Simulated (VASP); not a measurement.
# States at the surface and inside: Mo(111)

A slab of 11 layers with Mo(111) faces, relaxed. Calculated in VASP with the PBEsol functional (a plane-wave cutoff of 320 eV and 9 × 9 × 1 k-points). The curves give the density of states an atom of a layer. Energies come in steps of 0.2 eV.

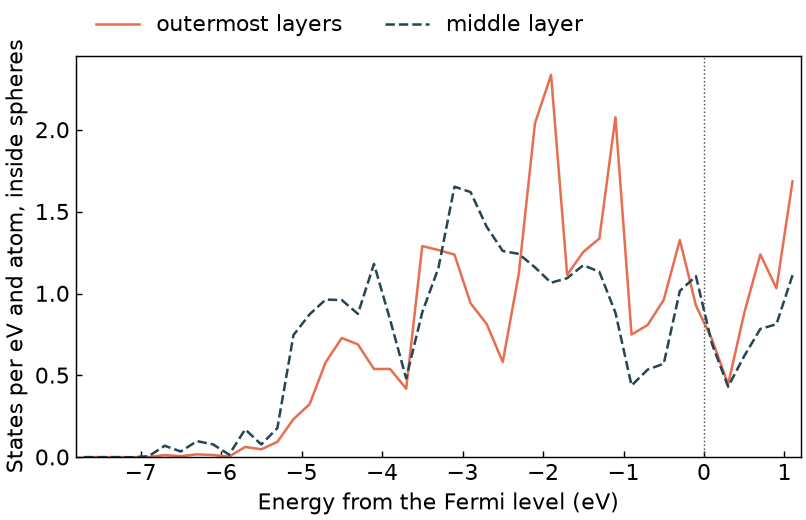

On average between −2 and 0 eV the outermost layers have 1.3 states per eV and atom, the middle layer 0.90. Between 0 and 1 eV the outermost layers have 0.86 states per eV and atom on average, the middle layer 0.67. The run leaves out spin–orbit coupling, which splits some of these bands by up to a few tenths of an eV.

Measured cost: 2.7 min on 4 MPI ranks of AMD EPYC 7571, shared host (VASP, SCF, PBEsol, Mo, 11 atoms, k-mesh 9×9×1, cutoff 320 eV).
